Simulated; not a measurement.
# How bonds meet in amorphous 76HfO₂–24La₂O₃ (mol %)

Amorphous 76HfO₂–24La₂O₃ (mol %) at 7.69 g/cm³. 87 atoms were melted at 5000 K with the pair potential of Pedone and co-workers (2006) and cooled to 300 K at 50 K/ps; then Hf took the place of Zr and La took the place of Nd. After that cell and atoms were relaxed with PBE, which took the density from 7.32 to 7.69 g/cm³.

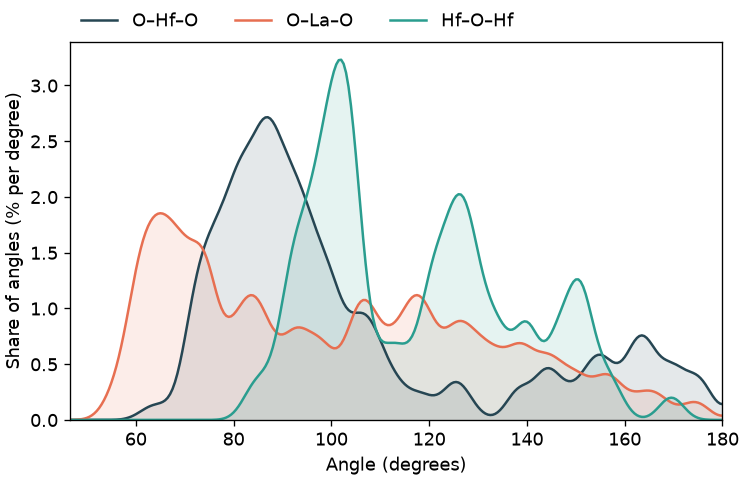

The O–Hf–O angles average 104.1° with a standard deviation of 30.2°; 14 of the 19 Hf atoms have six neighbours, 3 seven and 2 five, counted to 2.8 Å. The O–La–O angles average 100.4° with a standard deviation of 31.1°; 5 of the 12 La atoms have seven neighbours, 3 six, 3 eight and 1 nine, counted to 3.3 Å. The Hf–O–Hf angles average 117.4° with a standard deviation of 20.6°. The curves are smoothed by 2.5°.

Unless a measurement is named, the values are calculated.

Measured cost: 9.3 min on 4 threads of Arm Neoverse V1, shared host (cell relaxation, PBE, La12Hf19O56, 87 atoms, k-mesh 1×1×1, cutoff 420 eV).
